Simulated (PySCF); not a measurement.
**Run report: GeH$_{2}$O, frequency calculation**

GeH$_{2}$O, computed with RKS PBE0-D4/def2-TZVP, density fitting (PySCF 2.14.0).

The geometry comes from this level: PBE0-D4/def2-TZVP.

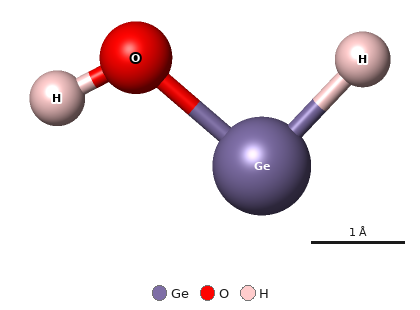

**Figure 1.** The structure (ball-and-stick view, seen on its broad side). Sticks mark near contacts.

The input:
```python
import json, numpy as np
from pyscf import gto, scf, dft, mp, cc
EV, BOHR = 27.211386245988, 0.529177210903
mol = gto.M(atom="""
Ge -0.116370 0.469543 -1.002564
O -0.697576 -1.175099 -0.597543
H -1.141189 1.153543 0.017145
H -0.226501 -1.847934 -1.097013
""", basis="def2-tzvp", charge=0, spin=0, max_memory=7225, verbose=0)
def mean_field(mol, dm=None):
    mf = dft.RKS(mol, xc="pbe0").density_fit()
    mf.conv_tol = 1e-9; mf.grids.level = 4
    mf.kernel(dm0=dm)
    if not mf.converged: mf = mf.newton().run(mf.mo_coeff, mf.mo_occ)
    assert mf.converged
    return mf
def d4(mol):
    from pyscf.dispersion.dftd4 import DFTD4Dispersion
    real = gto.M(atom=[(mol.atom_pure_symbol(i), mol.atom_coord(i)) for i in range(4)], unit='B', charge=mol.charge, spin=None, basis='def2-svp', verbose=0)
    r = DFTD4Dispersion(real, xc="pbe0", atm=True).get_dispersion(grad=True); return r["energy"], r["gradient"]
def energy_and_gradient(mol, dm=None):
    mf = mean_field(mol, dm); e, g = d4(mol)
    return mf, (mf.e_tot + e) * EV, (mf.nuc_grad_method().kernel()[:4] + g) * EV / BOHR
out = {}
from pyscf.hessian import thermo
mf = mean_field(mol); n = mol.natm; h = mf.Hessian().kernel(); x0 = mol.atom_coords()
for i in range(n):
    for a in range(3):
        g = []
        for s in (1, -1):
            x = x0.copy(); x[i, a] += s * 0.005; g.append(d4(mol.set_geom_(x, unit='B', inplace=False))[1])
        h[i, :, a, :] += (g[0] - g[1]) / 0.01
for i in range(n): h[i, i] -= h[i].sum(0)  # translational sum rule: the analytic Hessian lacks the grid's response
w = thermo.harmonic_analysis(mol, h, imaginary_freq=False)['freq_wavenumber']; r = w[w > 0] * 1.239842e-4; T = [298.15, 498.15, 698.15, 898.15]
print("Vibrations: " + " ".join(f"{a:.2f}" for a in w) + f" cm⁻¹, zero-point energy {r.sum() / 2:.6f} eV")
A = [r.sum() / 2 + 8.617333e-5 * t * np.log(1 - np.exp(-r / 8.617333e-5 / t)).sum() for t in T]
out.update(energy=(mf.e_tot + d4(mol)[0]) * EV, converged=True, hessian=(h.transpose(0, 2, 1, 3).reshape(3 * n, -1) * EV / BOHR**2).round(5).tolist(), temperatures=T, free_energy=A)
out['s2'] = mf.spin_square()[0]; out['nelec'] = mol.nelec
print(f"Total energy {out['energy']:.6f} eV, <S^2> {out['s2']:.4f}")
json.dump(out, open("out.json", "w"), default=float)
```

Command:
```bash
OMP_NUM_THREADS=4 python run.py
```

The program's output:
```
Vibrations: 629.02 684.95 747.07 940.91 1903.41 3874.27 cm⁻¹, zero-point energy 0.544269 eV
Total energy -58589.164321 eV, <S^2> 0.0000
```

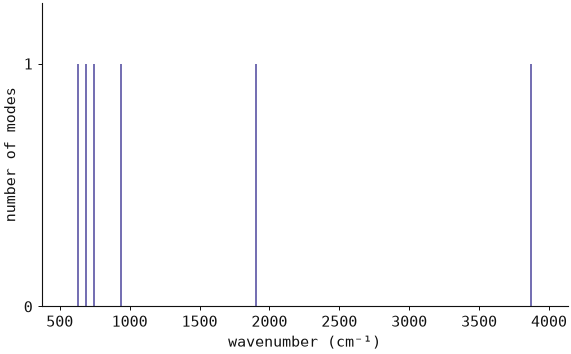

**Figure 2.** Harmonic vibrational wavenumbers from the force constants; neighbouring modes closer than 15 cm⁻¹ are counted in one stick. 6 modes from 629 to 3874 cm⁻¹, none imaginary.

Key numbers:

| quantity | value |
| --- | --- |
| outcome | converged |
| total energy | −58589.1643 eV |
| hardware | 4 threads of Arm Neoverse V2, 23 GiB of memory available, shared host |
| wall time | 26 s (CPU time 87 s) |
| peak memory | 1.2 GiB |
